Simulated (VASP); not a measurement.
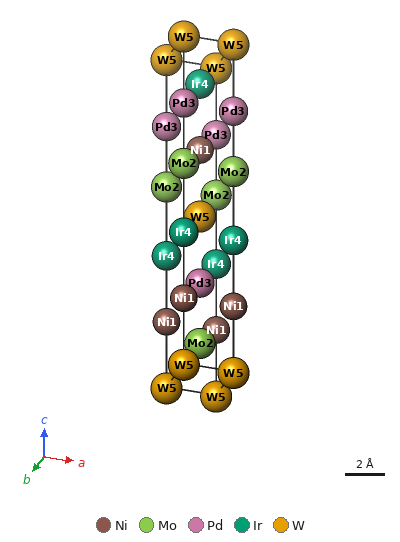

Figure 1. The starting structure (spheres-only view of the cell 2 times as large as that of the calculation, set on its symmetry axes, seen at an oblique angle; atoms are numbered from 1 in the order of the input).

## Run report: NiMoIrPdW, geometry relaxation (part 1 of 2)

- system: NiMoIrPdW (5 atoms in the cell)
- method: Kohn-Sham DFT of a periodic cell, PBE with D3(BJ), VASP PAW PBE potentials, recommended (VASP 6.6.1)

The structure was built on a prototype by a generator; it need not be a known phase. The run did not end well. It belongs to a series of runs on one base structure; here: dispersion = D3(BJ).

**INCAR**
```
SYSTEM = NiMoIrPdW
  PREC = Accurate
  ENCUT = 600
  EDIFF = 1E-7
  ISMEAR = -1
  SIGMA = 0.05
  LREAL = .FALSE.
  LASPH = .TRUE.
  NELM = 150
  ALGO = Normal
  ISIF = 3
  LWAVE = .FALSE.
  LCHARG = .FALSE.
  ISPIN = 2
  MAGMOM = 1 1 0 0.6 0
  LORBIT = 11
  LMAXMIX = 4
  GGA = PE
  IVDW = 12
  IBRION = 2
  NSW = 40
  EDIFFG = -0.02
  KPAR = 4
```

**KPOINTS**
```
Automatic mesh
0
G
  13 13 13
  0 0 0
```

**POSCAR**
```
NiMoIrPdW
1.0
   -1.3700400000      1.3700400000      9.7164700000
    1.3700400000     -1.3700400000      9.7164700000
    1.3700400000      1.3700400000     -9.7164700000
Ni Mo Pd Ir W
1 1 1 1 1
Direct
    0.1986200000      0.1986200000      0.0000000000
    0.6092200000      0.6092200000      0.0000000000
    0.7931000000      0.7931000000      0.0000000000
    0.3994400000      0.3994400000      0.0000000000
    0.9956500000      0.9956500000      0.0000000000
```

Run on 4 threads of Intel Xeon (Sapphire Rapids), 256 GiB of memory available, shared host.

Run as:
```bash
cat potpaw_PBE.64/Ni/POTCAR potpaw_PBE.64/Mo_sv/POTCAR potpaw_PBE.64/Pd/POTCAR potpaw_PBE.64/Ir/POTCAR potpaw_PBE.64/W_sv/POTCAR > POTCAR
mpirun -np 4 vasp_std > vasp.out
```

**OSZICAR**
```
N       E                     dE             d eps       ncg     rms          rms(c)
DAV:   1     0.689408728360E+03    0.68941E+03   -0.31108E+04 27488   0.205E+03
DAV:   2     0.564862857849E+01   -0.68376E+03   -0.66757E+03 27782   0.570E+02
DAV:   3    -0.442620289176E+02   -0.49911E+02   -0.46552E+02 31506   0.154E+02
DAV:   4    -0.471587362671E+02   -0.28967E+01   -0.27929E+01 36354   0.324E+01
DAV:   5    -0.472348407613E+02   -0.76104E-01   -0.75855E-01 35110   0.548E+00    0.334E+01
DAV:   6    -0.594183727490E+02   -0.12184E+02   -0.17063E+02 34255   0.164E+02    0.388E+01
DAV:   7    -0.445353993162E+02    0.14883E+02   -0.44037E+01 36021   0.594E+01    0.133E+01
DAV:   8    -0.537346698158E+02   -0.91993E+01   -0.40609E+01 40314   0.111E+02    0.453E+01
DAV:   9    -0.437836259369E+02    0.99510E+01   -0.61595E+01 41731   0.430E+01    0.610E+00
DAV:  10    -0.435863417718E+02    0.19728E+00   -0.17653E+00 35566   0.103E+01    0.385E+00
DAV:  11    -0.436176855212E+02   -0.31344E-01   -0.27317E-01 39291   0.408E+00    0.301E+00
DAV:  12    -0.436521765097E+02   -0.34491E-01   -0.26905E-01 40200   0.473E+00    0.340E+00
DAV:  13    -0.435639548848E+02    0.88222E-01   -0.19504E-01 40058   0.631E+00    0.125E+00
DAV:  14    -0.435601198273E+02    0.38351E-02   -0.26348E-02 40562   0.129E+00    0.938E-01
DAV:  15    -0.435603478328E+02   -0.22801E-03   -0.45782E-03 37613   0.589E-01    0.908E-01
DAV:  16    -0.435567786365E+02    0.35692E-02   -0.45308E-03 38911   0.934E-01    0.552E-01
DAV:  17    -0.435552784845E+02    0.15002E-02   -0.17929E-03 39250   0.499E-01    0.324E-01
DAV:  18    -0.435545704414E+02    0.70804E-03   -0.13418E-03 38967   0.418E-01    0.127E-01
DAV:  19    -0.435544612010E+02    0.10924E-03   -0.63400E-04 39485   0.273E-01    0.207E-02
DAV:  20    -0.435544667742E+02   -0.55732E-05   -0.36884E-05 35880   0.433E-02    0.238E-02
DAV:  21    -0.435544654302E+02    0.13440E-05   -0.21703E-06 35449   0.169E-02    0.165E-02
DAV:  22    -0.435544647820E+02    0.64818E-06   -0.12697E-06 29816   0.142E-02    0.101E-02
DAV:  23    -0.435544643222E+02    0.45986E-06   -0.24519E-06 34034   0.184E-02    0.133E-03
DAV:  24    -0.435544643511E+02   -0.28936E-07   -0.15449E-07 16130   0.322E-03
   1 F= -.46751397E+02 E0= -.46734498E+02  d E =-.467514E+02  mag=     0.0000
       N       E                     dE             d eps       ncg     rms          rms(c)
DAV:   1    -0.488103354619E+02   -0.52559E+01   -0.12579E+02 27842   0.108E+02    0.308E+01
DAV:   2    -0.601908628309E+02   -0.11381E+02   -0.19072E+02 34097   0.181E+02    0.387E+01
DAV:   3    -0.442531331177E+02    0.15938E+02   -0.43561E+01 36571   0.715E+01    0.101E+01
DAV:   4    -0.470129516831E+02   -0.27598E+01   -0.26888E+01 39033   0.809E+01    0.281E+01
DAV:   5    -0.432876975328E+02    0.37253E+01   -0.42957E+01 40190   0.461E+01    0.713E+00
DAV:   6    -0.431483155987E+02    0.13938E+00   -0.88352E-01 39086   0.106E+01    0.538E+00
DAV:   7    -0.431388916914E+02    0.94239E-02   -0.70020E-02 33577   0.212E+00    0.485E+00
```

**Parts of OUTCAR**
```
SYSTEM = NiMoIrPdW
   PREC = Accurate
   ENCUT = 600
   EDIFF = 1E-7
   ISMEAR = -1
   LREAL = .FALSE.
   LASPH = .TRUE.
   NELM = 150
   ISIF = 3
   ISPIN = 2
   LORBIT = 11
   GGA = PE
   IVDW = 12
   IBRION = 2
   NSW = 40
   EDIFFG = -0.02
 IVDW          = 12
 VDW_S6        =  1.00000000  s6, scaling of the dipole-dipole dispersion
 VDW_S8        =  0.78750002  s8, scaling of the dipole-quadrupole dispersion
 VDW_A1        =  0.42890000  a1, scaling of the critical radii
 VDW_A2        =  4.44070005  a2, offset of the critical radii
 VDW_RADIUS    = 50.20216178  two-body interaction cutoff (in Angstroms)
 VDW_CNRADIUS  = 21.16708996  CN, coordination number cutoff (in Angstroms)

 ion  position               nearest neighbor table
   1  0.199  0.199  0.000-   2 2.60   2 2.60   2 2.60   2 2.60   3 2.67   3 2.67   3 2.67   3 2.67

   2  0.609  0.609  0.000-   1 2.60   1 2.60   1 2.60   1 2.60   5 2.94   5 2.94   5 2.94   5 2.94

   3  0.793  0.793  0.000-   1 2.67   1 2.67   1 2.67   1 2.67   4 2.83   4 2.83   4 2.83   4 2.83

   4  0.399  0.399  0.000-   5 2.69   5 2.69   5 2.69   5 2.69   3 2.83   3 2.83   3 2.83   3 2.83

   5  0.996  0.996  0.000-   4 2.69   4 2.69   4 2.69   4 2.69   2 2.94   2 2.94   2 2.94   2 2.94

  LATTYP: Found a body centered tetragonal cell.
 ALAT       =     2.7400800000
 C/A-ratio  =     7.0921067998

  Lattice vectors:

 A1 = (  -1.3700400000,   1.3700400000,   9.7164700000)
 A2 = (   1.3700400000,  -1.3700400000,   9.7164700000)
 A3 = (   1.3700400000,   1.3700400000,  -9.7164700000)

Analysis of symmetry for initial positions (statically):
=====================================================================
 Subroutine PRICEL returns:
 Original cell was already a primitive cell.

 Routine SETGRP: Setting up the symmetry group for a
 body centered tetragonal supercell.

 Subroutine GETGRP returns: Found  8 space group operations
 (whereof  8 operations were pure point group operations)
 out of a pool of 16 trial point group operations.

The static configuration has the point symmetry C_4v.

Analysis of symmetry for dynamics (positions and initial velocities):
=====================================================================
 Subroutine PRICEL returns:
 Original cell was already a primitive cell.

 Routine SETGRP: Setting up the symmetry group for a
 body centered tetragonal supercell.

 Subroutine GETGRP returns: Found  8 space group operations
 (whereof  8 operations were pure point group operations)
 out of a pool of 16 trial point group operations.

The dynamic configuration has the point symmetry C_4v.

Analysis of structural, dynamic, and magnetic symmetry:
=====================================================================
 Subroutine PRICEL returns:
 Original cell was already a primitive cell.

 Routine SETGRP: Setting up the symmetry group for a
 body centered tetragonal supercell.

 Subroutine GETGRP returns: Found  8 space group operations
 (whereof  8 operations were pure point group operations)
 out of a pool of 16 trial point group operations.

The overall configuration has the point symmetry C_4v.

 Subroutine INISYM returns: Found  8 space group operations
 (whereof  8 operations are pure point group operations),
 and found     1 'primitive' translations

----------------------------------------------------------------------------------------

                                     Primitive cell

  volume of cell :      72.9516

  direct lattice vectors                    reciprocal lattice vectors
    -1.370040000  1.370040000  9.716470000     0.000000000  0.364952848  0.051459018
     1.370040000 -1.370040000  9.716470000     0.364952848  0.000000000  0.051459018
     1.370040000  1.370040000 -9.716470000     0.364952848  0.364952848  0.000000000

  length of vectors
     9.907765059  9.907765059  9.907765059     0.368562901  0.368562901  0.516121267

  position of ions in fractional coordinates (direct lattice)
     0.198620000  0.198620000  0.000000000
     0.609220000  0.609220000  0.000000000
     0.793100000  0.793100000  0.000000000
     0.399440000  0.399440000  0.000000000
     0.995650000  0.995650000  0.000000000

  ion indices of the primitive-cell ions
   primitive index   ion index
                 1           1
                 2           2
                 3           3
                 4           4
                 5           5

----------------------------------------------------------------------------------------

 KPOINTS: Automatic mesh

Automatic generation of k-mesh.
 Grid dimensions read from file:
 generate k-points for:   13   13   13

 Generating k-lattice:

  Cartesian coordinates                     Fractional coordinates (reciprocal lattice)
     0.000000000  0.028073296  0.003958386     0.076923077  0.000000000  0.000000000
     0.028073296  0.000000000  0.003958386     0.000000000  0.076923077  0.000000000
     0.028073296  0.028073296  0.000000000     0.000000000  0.000000000  0.076923077

  Length of vectors
     0.028350992  0.028350992  0.039701636

  Shift w.r.t. Gamma in fractional coordinates (k-lattice)
     0.000000000  0.000000000  0.000000000

 Subroutine IBZKPT returns following result:
 ===========================================

 Found    196 irreducible k-points:

 Following reciprocal coordinates:
            Coordinates               Weight
  0.000000  0.000000  0.000000      1.000000
  0.076923  0.000000  0.000000      8.000000
  0.153846  0.000000  0.000000      8.000000
  0.230769  0.000000 -0.000000      8.000000
  0.307692  0.000000  0.000000      8.000000
  0.384615 -0.000000  0.000000      8.000000
  0.461538 -0.000000  0.000000      8.000000
  0.076923  0.076923  0.000000      8.000000
  0.153846  0.076923  0.000000     16.000000
  0.230769  0.076923 -0.000000     16.000000
  0.307692  0.076923  0.000000     16.000000
  0.384615  0.076923 -0.000000     16.000000
  0.461538  0.076923  0.000000     16.000000
 -0.461538  0.076923 -0.000000     16.000000
 -0.384615  0.076923  0.000000     16.000000
 -0.307692  0.076923  0.000000     16.000000
 -0.230769  0.076923  0.000000     16.000000
 -0.153846  0.076923  0.000000     16.000000
 -0.076923  0.076923  0.000000      4.000000
  0.153846  0.153846  0.000000      8.000000
  0.230769  0.153846  0.000000     16.000000
  0.307692  0.153846  0.000000     16.000000
  0.384615  0.153846  0.000000     16.000000
  0.461538  0.153846  0.000000     16.000000
 [... further k-points ...]
   k-points           NKPTS =    196   k-points in BZ     NKDIM =    196   number of bands    NBANDS=     35
   number of dos      NEDOS =    301   number of ions     NIONS =      5
   total plane-waves  NPLWV = 512000
   dimension x,y,z NGX =    80 NGY =   80 NGZ =   80
   dimension x,y,z NGXF=   160 NGYF=  160 NGZF=  160
   ions per type =               1   1   1   1   1
   NGX,Y,Z   is equivalent  to a cutoff of  13.42, 13.42, 13.42 a.u.
   NGXF,Y,Z  is equivalent  to a cutoff of  26.85, 26.85, 26.85 a.u.
 SYSTEM =  NiMoIrPdW
   PREC   = accura    normal or accurate (medium, high low for compatibility)
   ISTART =      0    job   : 0-new  1-cont  2-samecut
   ICHARG =      2    charge: 1-file 2-atom 10-const
   ISPIN  =      2    spin polarized calculation?
   LNONCOLLINEAR =      F non collinear calculations
   LSORBIT =      F    spin-orbit coupling
   LASPH  =      T    aspherical Exc in radial PAW
   ENCUT  =  600.0 eV  44.10 Ry    6.64 a.u.  19.79 19.79 19.79*2*pi/ulx,y,z
   NELM   =    150;   NELMIN=  2; NELMDL= -5     # of ELM steps
   EDIFF  = 0.1E-06   stopping-criterion for ELM
   LREAL  =      F    real-space projection
   EDIFFG = -.2E-01   stopping-criterion for IOM
   NSW    =     40    number of steps for IOM
   IBRION =      2    ionic relax: 0-MD 1-quasi-New 2-CG
   NFREE  =      1    steps in history (QN), initial steepest desc. (CG)
   ISIF   =      3    stress and relaxation
   ISYM   =      2    0-nonsym 1-usesym 2-fastsym
   POTIM  = 0.5000    time-step for ionic-motion
   TEBEG  =    0.0;   TEEND  =   0.0 temperature during run
   PSTRESS=    0.0 pullay stress
   NELECT =      57.0000    total number of electrons
   NUPDOWN=      -1.0000    fix difference up-down
   EMIN   =  10.00;   EMAX   =-10.00  energy-range for DOS
   EFERMI =   0.00;   METHOD = LEGACY
   ISMEAR =    -1;   SIGMA  =   0.05  broadening in eV -4-tet -1-fermi 0-gaus
   EFERMI_NEDOS =   21; number of points for ismear=-14 and -15
   IALGO  =     38    algorithm
   IMIX   =      4    mixing-type and parameters
     AMIX     =   0.40;   BMIX     =  1.00
     AMIX_MAG =   1.60;   BMIX_MAG =  1.00
  volume/ion in A,a.u.               =      14.59        98.46
  Fermi-wavevector in a.u.,A,eV,Ry     =   1.507838  2.849401 30.933886  2.273576
  Thomas-Fermi vector in A             =   2.618372
   LORBIT       =     11    0 simple, 1 ext, 2 COOP (PROOUT), +10 PAW based schemes
   GGA     = PE    functional components
   LHFCALC =     F    Hartree Fock is set to
   AEXX    =    0.0000 exact exchange contribution
   IVDW    =    12    specifies the selected vdW correction
   LEPSILON=     F    determine dielectric tensor
   LRPA    =     F    only Hartree local field effects (RPA)
 conjugate gradient relaxation of ions
 spin polarized calculation
  energy-cutoff  :      600.00
  volume of cell :       72.95
 maximum number of plane-waves:      2483
   NGX = 39   NGY = 39   NGZ = 39

--------------------------------------- Ionic step        1  -------------------------------------------

 number of electron      56.9999997 magnetization      -0.0002536

 number of electron      56.9999997 magnetization       0.0000587

 Free energy of the ion-electron system (eV)
  ---------------------------------------------------
  ext. energy  EPLUGINS =         0.00000000
  ---------------------------------------------------
  free energy    TOTEN  =       -43.55446435 eV

  energy without entropy =      -43.52066750  energy(sigma->0) =      -43.53756593

 E-fermi :  10.3029     XC(G=0): -13.3488     alpha+bet :-17.1182

 val. band max:       10.3027825381   @ k =  -0.1538  -0.1538   0.0769
 cond. band min:      10.3030586892   @ k =  -0.4615  -0.4615   0.0769
 fundamental gap:      0.0002761511
 Fermi energy:        10.3028862881

 spin component 1

 k-point     1 :       0.0000    0.0000    0.0000
  band No.  band energies     occupation
      1     -63.6462      1.00000
      2     -50.6178      1.00000
      3     -27.9447      1.00000
      4     -27.4181      1.00000
      5     -27.4181      1.00000
      6     -24.7010      1.00000
      7     -24.1986      1.00000
      8     -24.1986      1.00000
      9       1.2976      1.00000
     10       3.5682      1.00000
     11       3.7577      1.00000
     12       4.5517      1.00000
     13       4.6479      1.00000
     14       5.6642      1.00000
     15       5.8555      1.00000
     16       6.6491      1.00000
     17       7.5264      1.00000
     18       7.7942      1.00000
     19       7.7942      1.00000
     20       8.2262      1.00000
     21       8.6612      1.00000
     22       8.7979      1.00000
     23       8.7979      1.00000
     24       9.1774      1.00000
     25       9.2824      1.00000
     26       9.4129      1.00000
     27       9.4129      1.00000
     28       9.6581      1.00000
     29      10.4546      0.04586
     30      10.5472      0.00749
     31      11.4619      0.00000
     32      11.5787      0.00000
     33      11.5787      0.00000
     34      12.3412      0.00000
     35      13.4088      0.00000
```
